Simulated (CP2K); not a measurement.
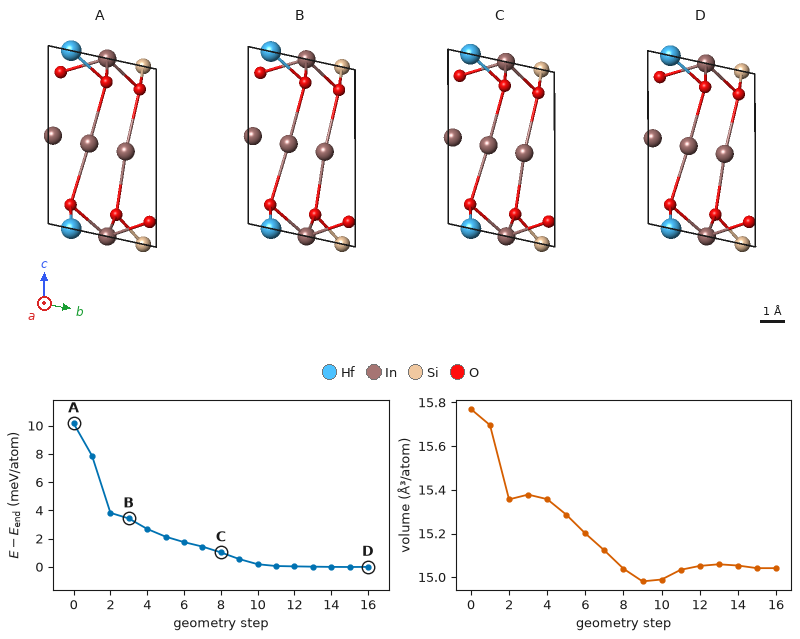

Frames of a relaxation of crystalline HfIn4SiO6 (a generated structure, set up in C2), marked on the history of the run. Style: ball-and-stick. Shown: the cell of the calculation, along the a axis.

The run lets cell and atoms move.

All numbers below come from Kohn-Sham DFT of a periodic cell, PBEsol, GTH-PBE with UZH-DZVP basis in CP2K 2026.2. Settings: k-point mesh 5 × 5 × 3; occupations fermi-dirac; smearing width 0.05 eV; target pressure 0 GPa; optimiser BFGS; no spin polarisation.

Question: Describe the path.

Answer: After 16 geometry steps the energy has fallen by 10.2 meV per atom. The largest force component goes from 0.33 to 0.017 eV/Å. The largest moves relative to the cell, 0.035 Å, are those of O atoms. Largest moves by element: O 0.035 Å, In 0.012 Å, Hf 0.003 Å, Si 0.001 Å. The volume changes by −4.6 %, with a 5.431 → 5.380 Å (−0.9 %), b 5.431 → 5.381 Å (−0.9 %), c 7.636 → 7.422 Å (−2.8 %), α 97.0° → 97.1°, β 97.0° → 97.1°. Among the contacts that change: In–O 2.725 → 2.619 Å, Hf–O 2.135 → 2.105 Å, Hf–In 3.136 → 3.109 Å, O–Si 1.851 → 1.841 Å. The space group stays C2 (No. 5). From step 0 to 3: O atoms move most (0.02 Å), volume −2.5 %, energy −6.7 meV per atom. From step 3 to 8: O atoms move most (0.03 Å), volume −2.2 %, energy −2.4 meV per atom. From step 8 to 16: energy −1.0 meV per atom.

Time and hardware: the PBEsol cell relaxation behind this (12 atoms in its input) needed 9.8 min (wall time) on 6 MPI ranks of Arm Neoverse V2. The command was `OMP_NUM_THREADS=1 mpirun -n 6 cp2k.psmp -i hfin4sio6_vcrelax.inp -o hfin4sio6_vcrelax.out`. The host was shared with other jobs, which can slow a run.
